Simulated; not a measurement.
# Gate voltage at the highest density: 1T-ZrSe2 monolayer

A layer charged from two gates alike needs a voltage that grows with the carrier density; the slope is e over the total capacitance.

Set-up. Plane waves with PAW datasets (the program's set soft_2), PBE-D3(BJ); isolated slab, charged sheets 5 Å from the outer atoms behind model barriers, atoms held, Fermi-Dirac smearing of 0.02585 eV. The voltage is that of the gates (their mean) against the layer's Fermi level, from the uncharged case, which has a gap of 0.38 eV.

```tsv
run	added electrons (10¹³ per cm²)	gate voltage (V)
run 1	1.00	0.55
run 2	3.00	1.31
run 3	6.00	2.41
run 4	10.00	?
```

Q: Estimate the withheld value from the rows shown.

A least-squares line through the 3 rows shown has slope 0.3716 and intercept 0.1847; no row lies more than 0.01 V off it. The capacitance is 1.602/0.3716 = 4.31 µF/cm², against 3.54 µF/cm² for plates 5 Å apart in vacuum on both sides; it is the larger, as where the added charge has its centre outside the outer atoms (not examined here). The intercept is mostly the shift of the Fermi level from inside the gap to the band edge. At 10.00 it gives 0.3716 × 10.00 + 0.1847 = 3.90 V, beyond the rows fitted. Rounding and scatter of the rows alone allow about ±0.028 V there.

The run itself gives 3.86 V: a miss of −0.04 V, or 1.0 % of the value. The capacitance rises a little towards the highest density.

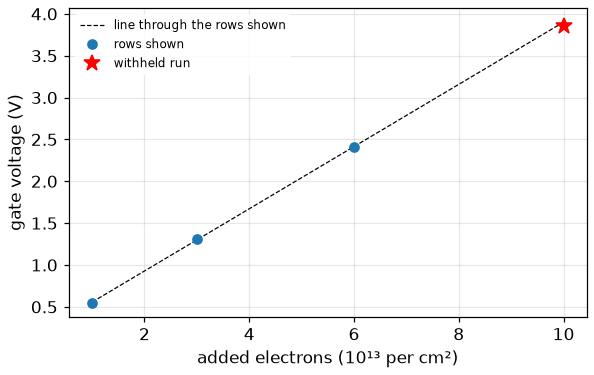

The fit and the withheld run.

**Limits.** The gates are model sheets, not atoms, and low densities sample few k-points.

Measured cost of this study's runs, whether or not they are used above (PBE-D3(BJ), ZrSe2, 3 atoms, cutoff 420 eV), all on 4 threads of Arm Neoverse V2, shared host:

| run | charge | k-mesh | wall time |
| --- | --- | --- | --- |
| cell relaxation | 0 | 12×12×1 | 19 s |
| SCF, bands and DOS | 0 | 42×42×1 | 65 s |
| SCF and bands | -0.012208 | 42×42×1 | 70 s |
| SCF and bands | -0.036626 | 42×42×1 | 71 s |
| SCF and bands | -0.073252 | 42×42×1 | 65 s |
| SCF and bands | -0.122086 | 42×42×1 | 71 s |
| SCF and bands | +0.012208 | 42×42×1 | 73 s |
| SCF and bands | +0.036626 | 42×42×1 | 71 s |
| SCF, bands and DOS | +0.073252 | 42×42×1 | 74 s |
| SCF, bands and DOS | +0.122086 | 42×42×1 | 75 s |

[Logs are printed without paths, hosts, clocks, repeated set-up lines and the standing remarks that a program may print on its own settings, such as how far it seeks lower states.]
